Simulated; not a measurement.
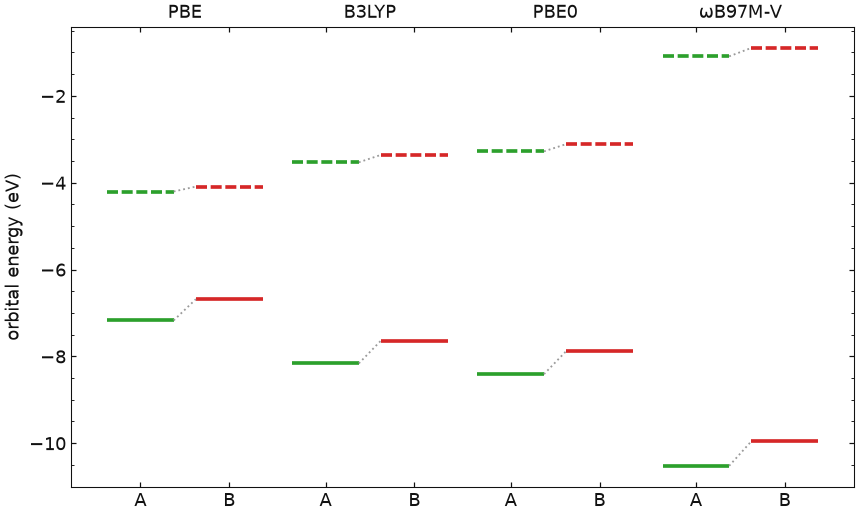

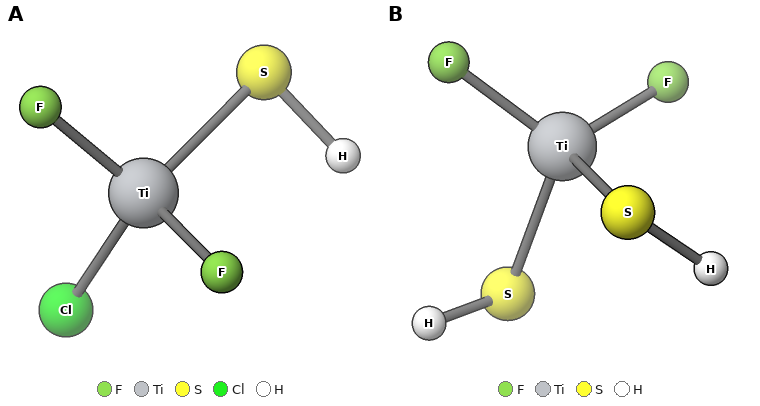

One change: A, TiHSClF₂ (SMILES [F][Ti]([F])([SH])[Cl]), becomes B, TiH₂S₂F₂ (SMILES [F][Ti]([F])([SH])[SH]). Cl on Ti is replaced by SH. HOMO (solid) and LUMO (dashed) computed in def2-TZVPP at PBE0-D4/def2-TZVP geometries, both minima by their frequencies, gas phase.

What does the change do to HOMO and LUMO?

Answer. PBE: the HOMO rises by 0.49 eV, the LUMO rises by 0.11 eV, and the separation goes from 2.97 to 2.59 eV. B3LYP: the HOMO rises by 0.53 eV, the LUMO rises by 0.17 eV, and the separation goes from 4.63 to 4.28 eV. PBE0: the HOMO rises by 0.53 eV, the LUMO rises by 0.17 eV, and the separation goes from 5.13 to 4.77 eV. ωB97M-V: the HOMO rises by 0.57 eV, the LUMO rises by 0.19 eV, and the separation goes from 9.43 to 9.06 eV.

Do the functionals agree on the effect?

Answer. They agree on the direction for both levels; the HOMO shift lies between 0.49 and 0.57 eV and the LUMO shift between 0.11 and 0.19 eV, while the separations themselves differ by up to 6.5 eV between functionals.
